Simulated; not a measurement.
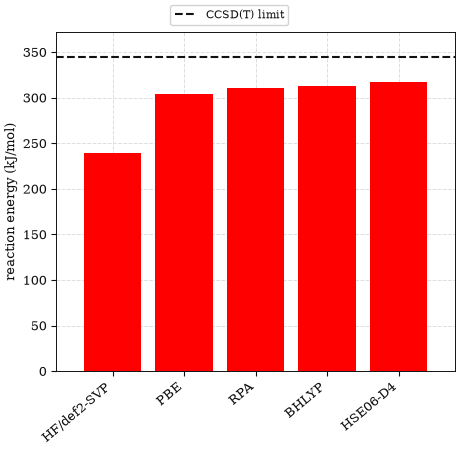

Electronic reaction energy of SiN₂H₆ (NN[SiH3]) → N₂H₃ ([NH]N) [doublet] + SiH₃ ([SiH3]) [doublet] (SMILES in brackets) at several levels (functionals in def2-TZVPP unless a basis is named), isolated molecules at PBE0-D4 triple-zeta geometries, minima by their frequencies, no zero-point or thermal terms. The line is frozen-core CCSD(T) at the basis limit (MP2 extrapolated from triple and quadruple zeta, plus CCSD(T) less MP2 in a smaller set). RPA holds a correlation term that converges slowly with the basis, so part of the distance to the limit is basis error. No dispersion term is added to PBE and BHLYP. The distance of HF/def2-SVP to the limit includes basis error. The limit lies 14.1 kJ/mol from CCSD(T)/def2-TZVPP, so the line itself is uncertain by a part of that.

Q: What do zero-point energy and temperature add?

A: Zero-point change −18.6 kJ/mol; at 298.15 K and 1 bar the CCSD(T) limit plus thermal terms gives an enthalpy of reaction of 329.8 and a free energy of 284.5 kJ/mol (harmonic PBE0-D4 modes, ideal gas).

Q: What range do the values span, the line included?

A: From 239.6 kJ/mol (HF/def2-SVP) to 344.2 kJ/mol (CCSD(T) limit).
